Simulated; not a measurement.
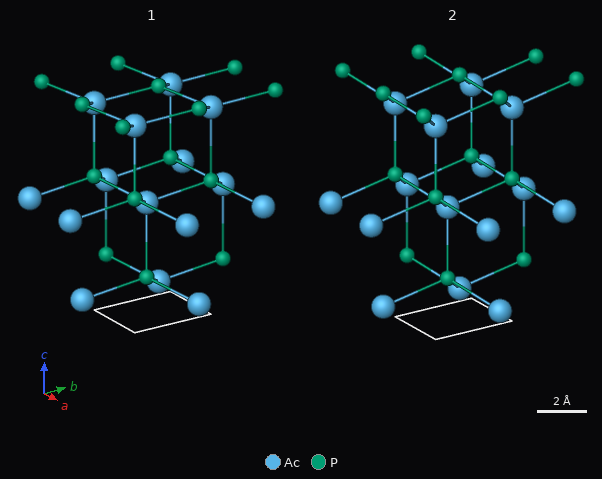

Two geometries of a slab of composition AcP (cut from the F-43m phase), drawn at one scale. One is the start of a relaxation, the other its converged end. Style: ball-and-stick. Shown: the cell of the calculation, outlined in the plane, without the vacuum, slightly off an axis.

Theory: DFT r2SCAN, scalar-relativistic, plane waves, PAW. Settings: plane-wave cutoff 600 eV; k-point mesh 6 × 6 × 1; occupations gaussian; smearing width 0.05 eV; no spin polarisation; dipole correction; atoms relaxed in a fixed cell; force threshold 0.02 eV/Å; at most 60 steps.

### Which geometry has the lower energy?

Structure 1 is the relaxed one. The slab is the (1 1 1) face of AcP. The largest move relative to the structure's centre is that of a P atom, 0.47 Å along the normal (−c). By element the largest moves are P 0.47 Å, Ac 0.29 Å. The cell doesn't change. Among the contacts that change: Ac–P 2.977 → 3.125 Å, Ac–P 2.977 → 2.853 Å, Ac–P 2.977 → 3.071 Å, Ac–P 2.977 → 2.899 Å. Bond angles that change, for instance: P–Ac–P 109.5° → 100.3°, Ac–P–Ac 109.5° → 116.9°, P–Ac–P 109.5° → 116.9°. After 4 geometry steps the energy has fallen by 0.232 eV per cell of the calculation. Largest force component: 0.93 eV/Å at the start, 0.014 eV/Å at the end. Cost: 3.6 min on 2 threads of Arm Neoverse V2, on a shared host, peak memory 3.1 GiB.
